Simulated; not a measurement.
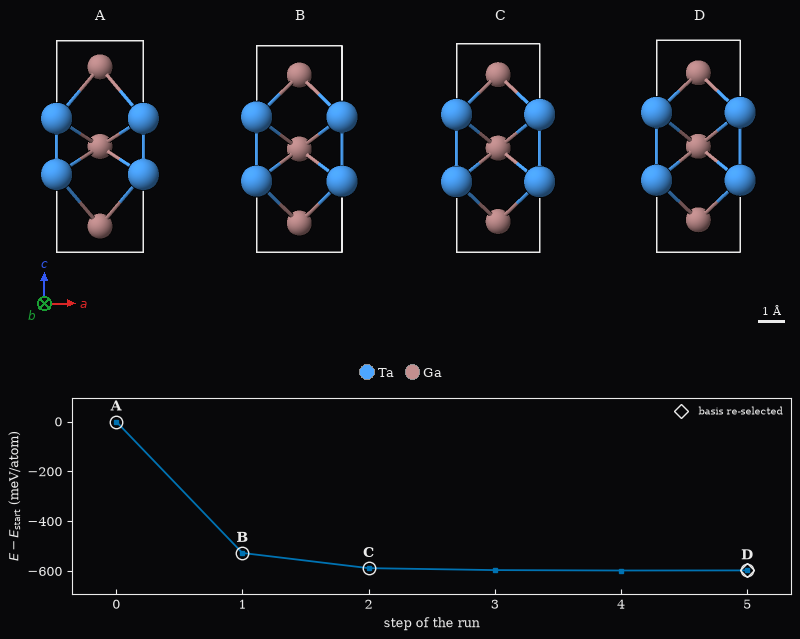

Frames of a relaxation of crystalline Ta$_{2}$Ga$_{3}$ (a generated structure, set up in P4/mmm) (coarse preliminary run), marked on the history of the run. The picture is a ball-and-stick view of the cell of the calculation, seen along the b axis.

Method: DFT PBE, scalar-relativistic, plane waves, PAW. Set-up: plane-wave cutoff 420 eV; k-point mesh 6 × 6 × 2; occupations gaussian; smearing width 0.1 eV; no spin polarisation; cell and atoms relaxed; force threshold 0.04 eV/Å; at most 70 steps.

### What happens along the run?

The largest moves relative to the cell, 0.25 Å, are those of Ga atoms. Largest moves by element: Ga 0.25 Å, Ta 0.23 Å. The drawn cell changes as follows: a = b 3.468 → 3.337 Å (−3.8 %), c 8.455 → 8.467 Å (+0.1 %); the volume changes by −7.3 %. Some distances before and after: Ga–Ga 2.092 → 2.591 Å, Ta–Ta 2.241 → 2.711 Å, Ga–Ta 3.203 → 2.841 Å, Ta–Ta 3.468 → 3.337 Å. Bond angles that change, for instance: Ta–Ga–Ta 99.9° → 112.3°, Ta–Ga–Ta 65.6° → 71.9°, Ta–Ga–Ga 130.0° → 123.8°. The space group stays P4/mmm (No. 123). The energy falls by 597 meV per atom in 4 accepted moves (5 points after the start). The largest force component goes from 7.2 to 0.017 eV/Å. The pressure goes from 6.11 to −0.01 GPa. At 1 point the geometry stayed and the basis and grid were re-selected for the new cell (energy shift of 0.4 meV per atom at most each time). From step 0 to 1: Ta atoms move most (0.19 Å), volume −5.5 %, energy −527 meV per atom. From step 1 to 2: Ga atoms move most (0.05 Å), volume −4.6 %, energy −60.9 meV per atom. From step 2 to 5: Ga atoms move most (0.05 Å), volume +2.8 %, energy −9.1 meV per atom.

```tsv
step	E − E(0), meV/atom	largest force component, eV/Å	pressure, GPa	volume, Å³/atom	note
0	0.00	7.2292	6.11	20.341	
1	-527.08	1.9650	-0.73	19.214	
2	-587.98	0.5280	2.84	18.336	
3	-595.84	0.2468	0.85	18.670	
4	-597.43	0.0175	0.00	18.856	
5	-597.04	0.0171	-0.01	18.856	same geometry, new basis
```

Limits of the set-up: the k-point mesh is coarse for a cell with partly filled bands.

Cost: the PBE cell relaxation behind this (5 atoms in its input) needed 24 s on one thread of Arm Neoverse V2, with a peak memory of 0.38 GiB. Launch command: `dft run input.yaml --threads 1 --pin off --max-ram 2560MiB --backend cpu --events-out ev --progress --plain --runs-dir out`. The host was shared with other jobs. The program was a development build.
